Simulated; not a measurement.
Geometry relaxation of B31CP32 (part 1 of 2)

System: B31CP32 (defect cell, 64 atoms in the cell).
Method: DFT, PBEsol, PAW, plane waves.

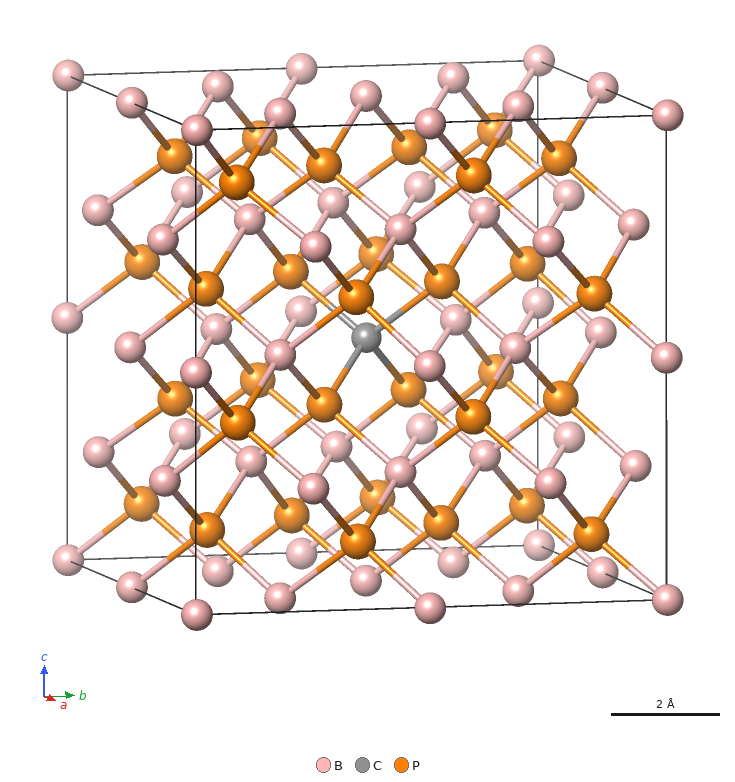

**Figure 1.** The starting structure (ball-and-stick view of the cell of the calculation, seen slightly off an axis). Near neighbours in the crystal (not all of them lie inside the picture): B has 4 P at 1.89 to 2.03 Å; C has 4 P at 1.92 to 1.97 Å; P has 4 B at 1.89 to 2.03 Å; P has 3 B at 1.91 to 2.00 Å and 1 C at 1.92 to 1.97 Å.

**Input**
```yaml
crystal:
  lattice:
    - [9.040378, 0.000000, 0.000000]
    - [0.000000, 9.040378, 0.000000]
    - [0.000000, 0.000000, 9.040378]
  atoms:
    - { symbol: B, position: [0.000897, 0.002316, 0.999667] }
    - { symbol: B, position: [0.000813, 0.000215, 0.499581] }
    - { symbol: B, position: [0.000264, 0.498001, 0.998089] }
    - { symbol: B, position: [0.000474, 0.496856, 0.497821] }
    - { symbol: B, position: [0.498740, 0.001463, 0.999872] }
    - { symbol: B, position: [0.500032, 0.997265, 0.495305] }
    - { symbol: B, position: [0.498476, 0.498653, 0.998397] }
    - { symbol: B, position: [0.251332, 0.251369, 0.997597] }
    - { symbol: B, position: [0.247032, 0.249555, 0.496766] }
    - { symbol: B, position: [0.248846, 0.752616, 0.000019] }
    - { symbol: B, position: [0.252902, 0.756371, 0.500949] }
    - { symbol: B, position: [0.746990, 0.248379, 0.997847] }
    - { symbol: B, position: [0.751055, 0.247771, 0.500415] }
    - { symbol: B, position: [0.751518, 0.753052, 0.997729] }
    - { symbol: B, position: [0.752413, 0.746615, 0.499313] }
    - { symbol: B, position: [0.244586, 0.000100, 0.250240] }
    - { symbol: B, position: [0.249751, 0.997191, 0.749965] }
    - { symbol: B, position: [0.251006, 0.503739, 0.246834] }
    - { symbol: B, position: [0.250493, 0.497085, 0.750253] }
    - { symbol: B, position: [0.753470, 0.001809, 0.248330] }
    - { symbol: B, position: [0.749909, 0.998577, 0.745965] }
    - { symbol: B, position: [0.753449, 0.502328, 0.251190] }
    - { symbol: B, position: [0.748058, 0.504043, 0.751268] }
    - { symbol: B, position: [0.003289, 0.249074, 0.252825] }
    - { symbol: B, position: [0.003396, 0.253750, 0.751803] }
    - { symbol: B, position: [0.002483, 0.753068, 0.248214] }
    - { symbol: B, position: [0.997219, 0.750001, 0.746424] }
    - { symbol: B, position: [0.499535, 0.254681, 0.251973] }
    - { symbol: B, position: [0.496409, 0.252181, 0.751291] }
    - { symbol: B, position: [0.502831, 0.750500, 0.248733] }
    - { symbol: B, position: [0.499536, 0.749902, 0.749818] }
    - { symbol: C, position: [0.499649, 0.499345, 0.499753], spin: 0.2 }
    - { symbol: P, position: [0.118515, 0.125798, 0.125314] }
    - { symbol: P, position: [0.123338, 0.125930, 0.624834] }
    - { symbol: P, position: [0.127512, 0.624495, 0.124158] }
    - { symbol: P, position: [0.122010, 0.623224, 0.625770] }
    - { symbol: P, position: [0.621570, 0.127740, 0.128295] }
    - { symbol: P, position: [0.625791, 0.124192, 0.626369] }
    - { symbol: P, position: [0.625422, 0.623991, 0.128062] }
    - { symbol: P, position: [0.624512, 0.625712, 0.626098], spin: 0.2 }
    - { symbol: P, position: [0.373390, 0.375333, 0.122521] }
    - { symbol: P, position: [0.376685, 0.372497, 0.625987], spin: 0.2 }
    - { symbol: P, position: [0.376126, 0.874119, 0.127720] }
    - { symbol: P, position: [0.377147, 0.875210, 0.626792] }
    - { symbol: P, position: [0.878939, 0.377698, 0.125795] }
    - { symbol: P, position: [0.872732, 0.375898, 0.629075] }
    - { symbol: P, position: [0.876568, 0.874381, 0.125418] }
    - { symbol: P, position: [0.872642, 0.881746, 0.621018] }
    - { symbol: P, position: [0.380510, 0.125644, 0.371998] }
    - { symbol: P, position: [0.371048, 0.126988, 0.871170] }
    - { symbol: P, position: [0.376387, 0.622469, 0.374529], spin: 0.2 }
    - { symbol: P, position: [0.371094, 0.625234, 0.874108] }
    - { symbol: P, position: [0.874420, 0.123678, 0.378213] }
    - { symbol: P, position: [0.875037, 0.121400, 0.874153] }
    - { symbol: P, position: [0.875090, 0.623946, 0.374975] }
    - { symbol: P, position: [0.873943, 0.625282, 0.872832] }
    - { symbol: P, position: [0.121620, 0.371454, 0.373493] }
    - { symbol: P, position: [0.126045, 0.374598, 0.873101] }
    - { symbol: P, position: [0.131360, 0.875141, 0.376252] }
    - { symbol: P, position: [0.124288, 0.874558, 0.873901] }
    - { symbol: P, position: [0.624209, 0.376064, 0.379417], spin: 0.2 }
    - { symbol: P, position: [0.629845, 0.373767, 0.873757] }
    - { symbol: P, position: [0.625751, 0.877576, 0.376931] }
    - { symbol: P, position: [0.624677, 0.874408, 0.872510] }
  symmetry: { detect: false }
kpoints:
  mp_grid: { grid: [1, 1, 1], shift: [0.25, 0.25, 0.25] }
hamiltonian:
  xc: pbesol
magnetization:
  spin_polarized: true
scf:
  occupations: { method: fermi_dirac, width: 0.01 }
relax:
  f_tol: 0.03
  max_steps: 80
  escape_saddle: false
  adjacent_minimum: "off"
output:
  forces: true
  eigenvalues: true
  populations: true
  write_density: true
  write_potential: true
  elf: true
  volumetric_format: npy
```

Hardware: 8 threads of Arm Neoverse-V1, 18 GiB of memory available, shared host.

Launch command:
```bash
dft run in.yaml --threads 8 --pin off --max-ram 17100MiB --runs-dir r --events-out ev --progress --plain
```

**Output**
```
Pseudopotentials: kind: paw
Functional definition: PBEsol
  exchange = pbesol_x
  correlation = pbesol_c
Crystal: 64 atoms, lattice volume = 738.856 Å³
Basis set: ecut = 420 eV, 14411 PW (Γ), exchange–correlation on 128×128×128 points (8 copies of the dense FFT grid, shifted against one another)
Bands: 193, of which v1, the nominal top of the filled ones, is band 129 counted from 1 (128 counted from 0)
Symmetry: 1 space group operations
k-points: 1
Non-local potential: B, projectors of the file, l = 0: 2, l = 1: 2, l = 2: 1
Non-local potential: C, projectors of the file, l = 0: 2, l = 1: 2, l = 2: 1
Non-local potential: P, projectors of the file, l = 0: 2, l = 1: 2, l = 2: 2
PAW form: soft (Blöchl's): semilocal exchange-correlation on the pseudo side does not see the compensation charge
PAW frozen core: B, regenerated for the run's functional, and the local potential with it (the file was generated under x = pbe(κ = 0.804, μ = 0.2195149727645171), c = pbe(β = 0.06672455060314922))
PAW frozen core: C, regenerated for the run's functional, and the local potential with it (the file was generated under x = pbe(κ = 0.804, μ = 0.2195149727645171), c = pbe(β = 0.06672455060314922))
PAW frozen core: P, regenerated for the run's functional, and the local potential with it (the file was generated under x = pbe(κ = 0.804, μ = 0.2195149727645171), c = pbe(β = 0.06672455060314922))
PAW one-centre angular grid: B, 110 points (default); XC on 64 Gauss nodes
PAW one-centre angular grid: C, 110 points (default); XC on 64 Gauss nodes
PAW one-centre angular grid: P, 110 points (default); XC on 64 Gauss nodes
Initial density: superposition of atomic densities (chi_scale 0.1, normalization cell, long waves kept (reshape's long-wave potential 0.14 eV rms))
Starting moments: Σ|m| = 1 μB on 5 of 64 sites
Initial wavefunctions: pseudopotential atomic-orbital guess
Functional: x = pbesol(κ = 0.804, μ = 0.12345679012345678), c = pbesol(β = 0.046)
SCF iter   1: F=—  HF=-28708.793310 eV  |F-HF|=—  |Δ(HF+E_count)|=         —  Δρ=4.54e-2 (↑4.54e-2 ↓4.53e-2)  dr2=6.99e1  dr2_m=3.05e-2  M=0.615 μB ∫|m|=0.659 μB  β_m=0.30  ethr=3.10e-3  ⟨swp⟩=6.0  Hψ=1772  notcnv=0  defer=92
preconditioner: auto → Resta (q_TF=auto, 2.288 Å⁻¹)  ε∞=5.0  [insulator: Δε(μ)=0.029 eV  Ē_g=10.978 eV  σ=0.010 eV  W_gap=0.61  n_scr=146 (ndim 8)  ℏωp=21.9 eV  f_vac=0.000  D(μ)=31.10/eV (n_scr^D=250)  ε∞_Penn≈5.0]
spin=Collinear: Resta preconditioning applied to the charge; magnetization (m = ρ↑ − ρ↓) channel mixes plain (no charge-response kernel on spin).
SCF iter   2: F=—  HF=-28694.971452 eV  |F-HF|=—  |Δ(HF+E_count)|=    1.38e1  Δρ=3.01e-2 (↑3.00e-2 ↓3.01e-2)  dr2=2.86e1  dr2_m=1.45e-2  M=0.781 μB ∫|m|=0.817 μB  β_m=0.30  ethr=3.10e-3  ⟨swp⟩=2.0  Hψ=648  notcnv=0  defer=116
SCF iter   3: F=—  HF=-28685.898616 eV  |F-HF|=—  |Δ(HF+E_count)|=    9.07e0  Δρ=8.62e-3 (↑8.18e-3 ↓8.62e-3)  dr2=2.05e0  dr2_m=6.37e-3  M=0.909 μB ∫|m|=0.945 μB  β_m=0.30  ethr=3.10e-3  ⟨swp⟩=4.0  Hψ=557  notcnv=0  defer=116
SCF iter   4: F=—  HF=-28685.316281 eV  |F-HF|=—  |Δ(HF+E_count)|=   5.82e-1  Δρ=1.92e-3 (↑1.79e-3 ↓1.92e-3)  dr2=7.43e-2  dr2_m=3.90e-3  M=0.938 μB ∫|m|=0.980 μB  β_m=0.30  ethr=7.99e-4  ⟨swp⟩=3.0  Hψ=711  notcnv=0  defer=118
SCF iter   5: F=—  HF=-28685.327498 eV  |F-HF|=—  |Δ(HF+E_count)|=   1.12e-2  Δρ=1.27e-3 (↑1.27e-3 ↓1.24e-3)  dr2=2.34e-2  dr2_m=2.26e-3  M=0.961 μB ∫|m|=1.010 μB  β_m=0.30  ethr=2.89e-5  ⟨swp⟩=3.0  Hψ=535  notcnv=0  defer=118
SCF iter   6: F=—  HF=-28685.338981 eV  |F-HF|=—  |Δ(HF+E_count)|=   1.15e-2  Δρ=6.30e-4 (↑6.30e-4 ↓6.22e-4)  dr2=3.36e-3  dr2_m=1.29e-3  M=0.974 μB ∫|m|=1.029 μB  β_m=1.00  ethr=9.09e-6  ⟨swp⟩=3.0  Hψ=540  notcnv=0  defer=118
SCF iter   7: F=—  HF=-28685.344768 eV  |F-HF|=—  |Δ(HF+E_count)|=   5.79e-3  Δρ=1.44e-4 (↑1.44e-4 ↓1.23e-4)  dr2=3.85e-4  dr2_m=5.73e-5  M=0.991 μB ∫|m|=1.069 μB  β_m=0.30  ethr=1.31e-6  ⟨swp⟩=2.0  Hψ=536  notcnv=0  defer=118
SCF iter   8: F=—  HF=-28685.344805 eV  |F-HF|=—  |Δ(HF+E_count)|=   3.63e-5  Δρ=9.17e-5 (↑9.17e-5 ↓7.67e-5)  dr2=4.63e-5  dr2_m=3.44e-5  M=0.992 μB ∫|m|=1.072 μB  β_m=0.30  ethr=1.50e-7  ⟨swp⟩=2.0  Hψ=557  notcnv=0  defer=118
Mixer restart at iter 8: flushing history
spin-set hold released at iteration 8 (site moments contracting): the magnetisation degrees of freedom join the quasi-Newton model from the next iteration; the mixer history was flushed
SCF iter   9: F=—  HF=-28685.344832 eV  |F-HF|=—  |Δ(HF+E_count)|=   2.73e-5  Δρ=6.93e-5 (↑6.93e-5 ↓5.79e-5)  dr2=2.02e-5  dr2_m=2.05e-5  M=0.993 μB ∫|m|=1.074 μB  β_m=0.65  ethr=8.75e-9  ⟨swp⟩=24.0  Hψ=4191  notcnv=0
SCF iter  10: F=—  HF=-28685.344883 eV  |F-HF|=—  |Δ(HF+E_count)|=   5.13e-5  Δρ=1.04e-5 (↑1.04e-5 ↓8.70e-6)  dr2=6.07e-7  dr2_m=4.92e-7  M=0.994 μB ∫|m|=1.081 μB  β_m=0.70  ethr=7.85e-9  ⟨swp⟩=13.0  Hψ=3095  notcnv=0
SCF iter  11: F=-28685.344885 eV  HF=-28685.344885 eV  |F-HF|=7.49e-8  |Δ(HF+E_count)|=   1.49e-6  Δρ=3.17e-6 (↑3.17e-6 ↓3.00e-6)  dr2=1.02e-7  dr2_m=4.76e-8  M=0.994 μB ∫|m|=1.081 μB  ethr=2.36e-10  ⟨swp⟩=9.5  Hψ=2245  notcnv=0
SCF 1 converged in 11 iterations: F = -28685.344885 eV  dr2 = 1.02e-7
  greatest PAW one-centre occupation: 0.776 electrons in one spin orbital (limit 2), on the P atom at site 37 (counted from 0), in its partial waves of l = 0
relax step   1: F+E_penalty+E_count = -28685.34488481 eV  Δ(F+E_penalty+E_count) = +0.000e0 eV  max|allowed force component| = 1.671e0 eV/Å  Δτ_max = 0.0000 Å  (11 SCF iters, dr2 threshold 2.25e-5 eV, accepted)
Initial density: handed on by an earlier stage of this run
Starting moments: Σ|m| = 1 μB on 5 of 64 sites; this step starts from the density that it was given
Initial wavefunctions: those handed on with the density
iter 1 solved again at ethr=6.74e-5 eV; its pass at ethr=3.10e-3 eV (dr2=1.73e-1 eV) is discarded
SCF iter   1: F=—  HF=-28686.119214 eV  |F-HF|=—  |Δ(HF+E_count)|=         —  Δρ=2.48e-3 (↑2.46e-3 ↓2.48e-3)  dr2=1.73e-1  dr2_m=9.47e-5  M=0.994 μB ∫|m|=1.081 μB  β_m=0.30  ethr=6.74e-5  ⟨swp⟩=3.5  Hψ=1207  notcnv=0  defer=117
preconditioner: auto → Resta (q_TF=auto, 2.288 Å⁻¹)  ε∞=5.1  [insulator: Δε(μ)=0.117 eV  Ē_g=10.766 eV  σ=0.010 eV  W_gap=0.99  n_scr=146 (ndim 8)  ℏωp=21.9 eV  f_vac=0.000  D(μ)=0.59/eV (n_scr^D=0)  ε∞_Penn≈5.1]
spin=Collinear: Resta preconditioning applied to the charge; magnetization (m = ρ↑ − ρ↓) channel mixes plain (no charge-response kernel on spin).
SCF iter   2: F=—  HF=-28686.092115 eV  |F-HF|=—  |Δ(HF+E_count)|=   2.71e-2  Δρ=1.73e-3 (↑1.70e-3 ↓1.73e-3)  dr2=7.36e-2  dr2_m=4.94e-5  M=0.994 μB ∫|m|=1.081 μB  β_m=0.59  ethr=6.72e-5  ⟨swp⟩=1.0  Hψ=269  notcnv=0  defer=117
SCF iter   3: F=—  HF=-28686.072248 eV  |F-HF|=—  |Δ(HF+E_count)|=   1.99e-2  Δρ=2.55e-4 (↑2.48e-4 ↓2.55e-4)  dr2=1.21e-3  dr2_m=2.29e-6  M=0.994 μB ∫|m|=1.082 μB  β_m=0.66  ethr=2.86e-5  ⟨swp⟩=2.5  Hψ=532  notcnv=0  defer=117
SCF iter   4: F=—  HF=-28686.072080 eV  |F-HF|=—  |Δ(HF+E_count)|=   1.68e-4  Δρ=5.94e-5 (↑5.87e-5 ↓5.94e-5)  dr2=1.05e-4  dr2_m=2.38e-7  M=0.994 μB ∫|m|=1.082 μB  β_m=0.71  ethr=4.71e-7  ⟨swp⟩=2.0  Hψ=526  notcnv=0  defer=117
SCF iter   5: F=-28686.072074 eV  HF=-28686.072076 eV  |F-HF|=2.25e-6  |Δ(HF+E_count)|=   3.27e-6  Δρ=1.80e-5 (↑1.78e-5 ↓1.80e-5)  dr2=1.03e-5  dr2_m=2.97e-8  M=0.994 μB ∫|m|=1.082 μB  ethr=3.89e-8  ⟨swp⟩=20.5  Hψ=3769  notcnv=0
SCF 2 converged in 5 iterations: F = -28686.072074 eV  dr2 = 1.03e-5
relax step   2: F+E_penalty+E_count = -28686.07207408 eV  Δ(F+E_penalty+E_count) = -7.272e-1 eV  max|allowed force component| = 8.242e-1 eV/Å  Δτ_max = 0.0706 Å  (5 SCF iters, dr2 threshold 1.00e-4 eV, accepted)
preconditioner: auto → Resta (q_TF=auto, 2.288 Å⁻¹)  ε∞=5.1  [insulator: Δε(μ)=0.117 eV  Ē_g=10.756 eV  σ=0.010 eV  W_gap=0.99  n_scr=146 (ndim 8)  ℏωp=21.9 eV  f_vac=0.000  D(μ)=0.58/eV (n_scr^D=0)  ε∞_Penn≈5.1]
spin=Collinear: Resta preconditioning applied to the charge; magnetization (m = ρ↑ − ρ↓) channel mixes plain (no charge-response kernel on spin).
SCF iter   3: F=—  HF=-28686.279821 eV  |F-HF|=—  |Δ(HF+E_count)|=   1.42e-2  Δρ=1.56e-4 (↑1.53e-4 ↓1.56e-4)  dr2=5.26e-4  dr2_m=1.33e-6  M=0.994 μB ∫|m|=1.082 μB  β_m=0.64  ethr=1.78e-5  ⟨swp⟩=2.0  Hψ=474  notcnv=0  defer=116
SCF iter   4: F=—  HF=-28686.280123 eV  |F-HF|=—  |Δ(HF+E_count)|=   3.01e-4  Δρ=3.80e-5 (↑3.80e-5 ↓3.70e-5)  dr2=4.55e-5  dr2_m=1.56e-7  M=0.994 μB ∫|m|=1.082 μB  β_m=0.68  ethr=2.05e-7  ⟨swp⟩=2.0  Hψ=585  notcnv=0  defer=116
SCF iter   5: F=-28686.280118 eV  HF=-28686.280118 eV  |F-HF|=1.48e-7  |Δ(HF+E_count)|=   4.18e-6  Δρ=1.14e-5 (↑1.11e-5 ↓1.14e-5)  dr2=3.39e-6  dr2_m=1.82e-8  M=0.994 μB ∫|m|=1.082 μB  ethr=1.65e-8  ⟨swp⟩=20.5  Hψ=3645  notcnv=0
SCF 3 converged in 5 iterations: F = -28686.280118 eV  dr2 = 3.39e-6
  greatest PAW one-centre occupation: 0.775 electrons in one spin orbital (limit 2), on the P atom at site 38 (counted from 0), in its partial waves of l = 0
relax step   3: F+E_penalty+E_count = -28686.28011824 eV  Δ(F+E_penalty+E_count) = -2.080e-1 eV  max|allowed force component| = 9.090e-2 eV/Å  Δτ_max = 0.0362 Å  (5 SCF iters, dr2 threshold 4.25e-5 eV, accepted)
SCF iter   1: F=—  HF=-28686.281836 eV  |F-HF|=—  |Δ(HF+E_count)|=         —  Δρ=1.59e-4 (↑1.56e-4 ↓1.59e-4)  dr2=6.90e-4  dr2_m=1.26e-6  M=0.994 μB ∫|m|=1.082 μB  β_m=0.30  ethr=4.44e-6  ⟨swp⟩=3.0  Hψ=742  notcnv=0  defer=116
preconditioner: auto → Resta (q_TF=auto, 2.288 Å⁻¹)  ε∞=5.2  [insulator: Δε(μ)=0.117 eV  Ē_g=10.749 eV  σ=0.010 eV  W_gap=0.99  n_scr=146 (ndim 8)  ℏωp=21.9 eV  f_vac=0.000  D(μ)=0.59/eV (n_scr^D=0)  ε∞_Penn≈5.2]
spin=Collinear: Resta preconditioning applied to the charge; magnetization (m = ρ↑ − ρ↓) channel mixes plain (no charge-response kernel on spin).
SCF iter   2: F=—  HF=-28686.281724 eV  |F-HF|=—  |Δ(HF+E_count)|=   1.12e-4  Δρ=1.10e-4 (↑1.08e-4 ↓1.10e-4)  dr2=2.92e-4  dr2_m=6.84e-7  M=0.994 μB ∫|m|=1.082 μB  β_m=0.59  ethr=2.69e-7  ⟨swp⟩=1.5  Hψ=445  notcnv=0  defer=116
SCF iter   3: F=—  HF=-28686.281629 eV  |F-HF|=—  |Δ(HF+E_count)|=   9.52e-5  Δρ=1.58e-5 (↑1.53e-5 ↓1.58e-5)  dr2=4.93e-6  dr2_m=2.39e-8  M=0.994 μB ∫|m|=1.082 μB  β_m=0.69  ethr=1.14e-7  ⟨swp⟩=2.0  Hψ=455  notcnv=0  defer=116
SCF iter   4: F=—  HF=-28686.282036 eV  |F-HF|=—  |Δ(HF+E_count)|=   4.07e-4  Δρ=3.28e-6 (↑3.28e-6 ↓3.16e-6)  dr2=3.73e-7  dr2_m=1.64e-9  M=0.994 μB ∫|m|=1.082 μB  β_m=0.71  ethr=1.92e-9  ⟨swp⟩=2.0  Hψ=528  notcnv=0  defer=116
SCF iter   5: F=-28686.282036 eV  HF=-28686.282036 eV  |F-HF|=1.02e-8  |Δ(HF+E_count)|=   2.61e-8  Δρ=1.13e-6 (↑1.10e-6 ↓1.13e-6)  dr2=4.18e-8  dr2_m=1.62e-10  M=0.994 μB ∫|m|=1.082 μB  ethr=3.89e-11  ⟨swp⟩=15.5  Hψ=2684  notcnv=0
SCF 4 converged in 5 iterations: F = -28686.282036 eV  dr2 = 4.18e-8
relax step   4: F+E_penalty+E_count = -28686.28203589 eV  Δ(F+E_penalty+E_count) = -1.918e-3 eV  max|allowed force component| = 3.439e-2 eV/Å  Δτ_max = 0.0043 Å  (5 SCF iters, accepted)
SCF iter   1: F=—  HF=-28686.281760 eV  |F-HF|=—  |Δ(HF+E_count)|=         —  Δρ=3.86e-5 (↑3.66e-5 ↓3.86e-5)  dr2=3.54e-5  dr2_m=1.61e-7  M=0.994 μB ∫|m|=1.082 μB  β_m=0.30  ethr=1.58e-7  ⟨swp⟩=2.5  Hψ=731  notcnv=0  defer=116
preconditioner: auto → Resta (q_TF=auto, 2.288 Å⁻¹)  ε∞=5.2  [insulator: Δε(μ)=0.117 eV  Ē_g=10.749 eV  σ=0.010 eV  W_gap=0.99  n_scr=146 (ndim 8)  ℏωp=21.9 eV  f_vac=0.000  D(μ)=0.58/eV (n_scr^D=0)  ε∞_Penn≈5.2]
spin=Collinear: Resta preconditioning applied to the charge; magnetization (m = ρ↑ − ρ↓) channel mixes plain (no charge-response kernel on spin).
SCF iter   2: F=—  HF=-28686.282147 eV  |F-HF|=—  |Δ(HF+E_count)|=   3.87e-4  Δρ=2.67e-5 (↑2.54e-5 ↓2.67e-5)  dr2=1.50e-5  dr2_m=9.51e-8  M=0.994 μB ∫|m|=1.082 μB  β_m=0.59  ethr=1.38e-8  ⟨swp⟩=1.0  Hψ=444  notcnv=0  defer=116
SCF iter   3: F=—  HF=-28686.282143 eV  |F-HF|=—  |Δ(HF+E_count)|=   3.94e-6  Δρ=4.23e-6 (↑3.95e-6 ↓4.23e-6)  dr2=3.26e-7  dr2_m=4.68e-9  M=0.994 μB ∫|m|=1.082 μB  β_m=0.69  ethr=5.83e-9  ⟨swp⟩=2.0  Hψ=475  notcnv=0  defer=116
iter 4 did not close the SCF: its close was put off for a magnetic moment that had not settled (scf_convergence_deferred on its scf_iter line)
SCF iter   4: F=-28686.282143 eV  HF=-28686.282143 eV  |F-HF|=1.26e-8  |Δ(HF+E_count)|=   4.08e-8  Δρ=9.38e-7 (↑9.38e-7 ↓8.15e-7)  dr2=2.74e-8  dr2_m=3.16e-10  M=0.994 μB ∫|m|=1.082 μB  β_m=0.72  ethr=3.89e-11  ⟨swp⟩=13.5  Hψ=2581  notcnv=0
SCF iter   5: F=-28686.282143 eV  HF=-28686.282143 eV  |F-HF|=5.38e-10  |Δ(HF+E_count)|=   1.60e-9  Δρ=3.05e-7 (↑2.77e-7 ↓3.05e-7)  dr2=2.67e-9  dr2_m=2.53e-11  M=0.994 μB ∫|m|=1.082 μB  ethr=1.07e-11  ⟨swp⟩=5.5  Hψ=1888  notcnv=0
SCF 5 converged in 5 iterations: F = -28686.282143 eV  dr2 = 2.67e-9
  greatest PAW one-centre occupation: 0.775 electrons in one spin orbital (limit 2), on the P atom at site 37 (counted from 0), in its partial waves of l = 0
relax step   5: F+E_penalty+E_count = -28686.28214323 eV  Δ(F+E_penalty+E_count) = -1.073e-4 eV  max|allowed force component| = 1.960e-2 eV/Å  Δτ_max = 0.0010 Å  (5 SCF iters, accepted)
```

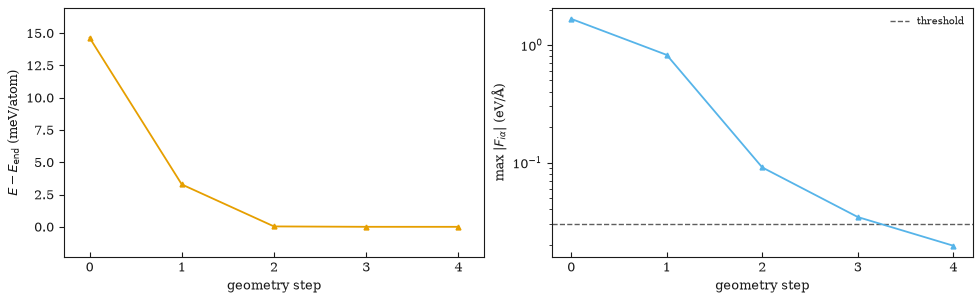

**Figure 2.** Progress of the relaxation, step by step (the first geometry is step 0 here and step 1 in the log).
